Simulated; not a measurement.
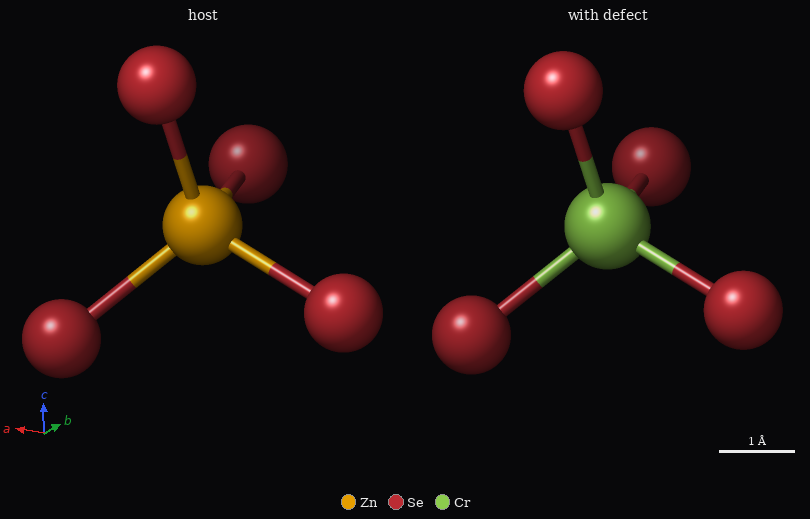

Left: perfect ZnSe. Right: the same region with one point defect, after relaxing the atoms in a supercell of 64 sites. The picture is a ball-and-stick view of the atoms within 3.3 Å of one point, seen from a free direction.

Level of theory: DFT, PBEsol, PAW, plane waves. (plane-wave cutoff 420 eV; k-point mesh 1 × 1 × 1; mesh shifted by (0.25, 0.25, 0.25); no spin polarisation) Fermi-Dirac smearing of 0.01 eV. The axes drawn are those of the host's conventional cell.

**Which defect is it?**

A zinc atom is replaced by chromium.

The charge state of the cell is 0.

**What does the relaxation do around it?**

In the host the Zn atom has 4 Se at 2.44 Å; the Cr atom ends with 4 Se at 2.35 to 2.36 Å. Of the host's atoms, a selenium atom moves furthest from its site, by 0.10 Å.

Limits of the set-up: an element that often carries a moment was run without spin polarisation.

Cost: the PBEsol relaxation behind this (64 atoms in its input) took 5.7 s on one NVIDIA GB200 GPU, with 8 threads of Arm Neoverse V2. The machine was shared, so the time is rough. The program was a development build.
